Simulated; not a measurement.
**Run report: HfC, single-point calculation**

System: HfC (P6₃/mmc, 4 atoms in the cell).
Method: DFT, PBE, plane waves, PAW.

The structure was built on a prototype by a generator; it need not be a known phase.

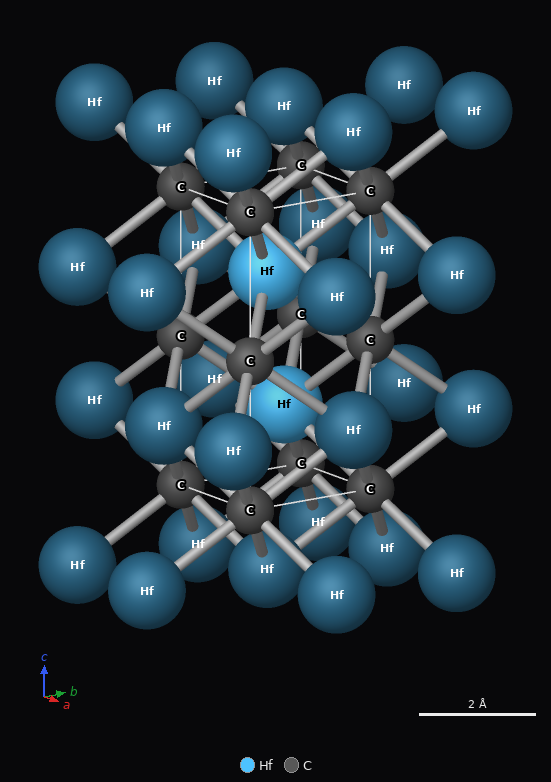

Fig. 1: The structure (ball-and-stick view of the cell of the calculation, seen slightly off an axis; neighbours outside the cell are drawn fainter). An atom can appear more than once, as a periodic image. Near neighbours in the periodic cell (some may lie outside the picture): Hf has 6 C at 2.32 Å; C has 6 Hf at 2.32 Å.

Outcome

```json
{"quantity": "outcome", "value": "refused by the program"}
{"quantity": "space group (tolerance 0.01 Å)", "value": "P6₃/mmc (194)"}
{"quantity": "hardware", "value": "2 threads of Arm Neoverse V2, 24 GiB of memory available, shared host"}
```

Diagnosis

The input was spoiled on purpose: a density cutoff under the waves' (`basis.ecutrho_ratio`). The density grid cannot represent the products of the waves. The program refused the input: “invalid value for `basis.ecutrho_ratio`: must be in [1, 1024]; got 0”

The input
```yaml
crystal:
  lattice:
    - [3.329932965329, 2.886742710403e-11, 0.0]
    - [-1.66496648269, 2.88380654086, 0.0]
    - [0.0, 0.0, 5.2274907433]
  atoms:
    - { symbol: Hf, position: [0.3333333333333, 0.6666666666667, 0.25] }
    - { symbol: Hf, position: [0.6666666666667, 0.3333333333333, 0.75] }
    - { symbol: C, position: [0.0, 0.0, 0.0] }
    - { symbol: C, position: [0.0, 0.0, 0.5] }
basis:
  ecutwfc: 420
  ecutrho_ratio: 0
kpoints:
  mp_grid: { grid: [12, 12, 8] }
hamiltonian:
  xc: pbe
scf:
  occupations: { method: gaussian, width: 0.05 }
  max_iter: 80
output:
  forces: true
  stress: true
```

Launched with:
```bash
dft run input.yaml --threads 2 --pin off --max-ram 2662MiB --backend cpu --events-out ev --progress --plain --runs-dir out
```

Output
```
Error: invalid value for `basis.ecutrho_ratio`: must be in [1, 1024]; got 0
```

Timing: the run behind this (4 atoms in its input) lasted 0.05 s of wall time on 2 threads of Arm Neoverse V2. The machine was shared, so the time is rough. The program was a development build.
